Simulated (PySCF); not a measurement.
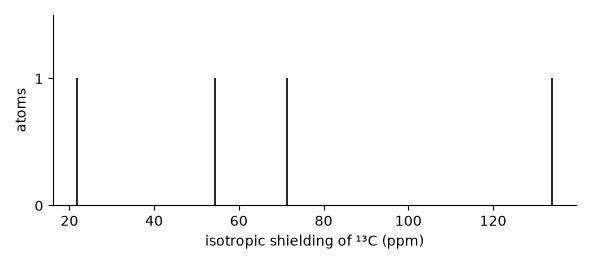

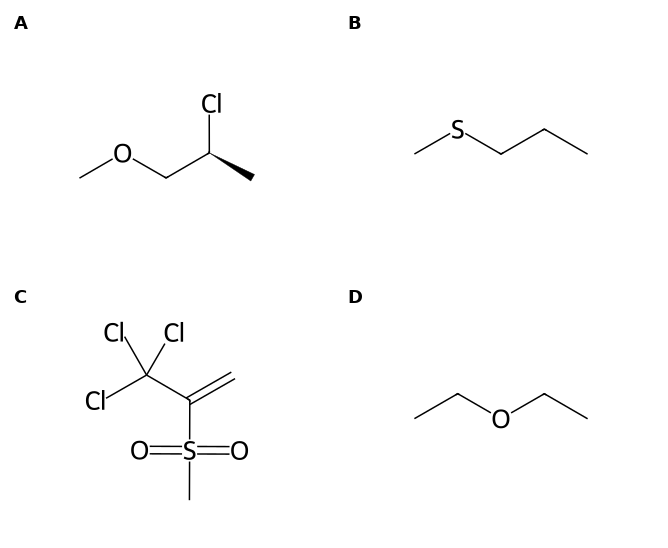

The sticks are computed shieldings of one of the molecules, for one fixed geometry (GFN2-xTB) with near-equal lines merged to their mean. Low shielding means a high chemical shift. Method: GIAO PBE0/pcSseg-1 NMR shielding, non-relativistic, gas phase (PySCF 2.14.0).

> Match the spectrum to a structure.

C, `C=C(C(Cl)(Cl)Cl)S(C)(=O)=O`. Its 4 C atoms give lines at 21.8, 54.4, 71.4, 133.9 ppm.

Time and hardware: 4 timed runs behind this (PBE0/pcSseg-1 NMR shielding; inputs of 15 atoms) took 15 to 49 s of wall time each, on one thread (processor not recorded).
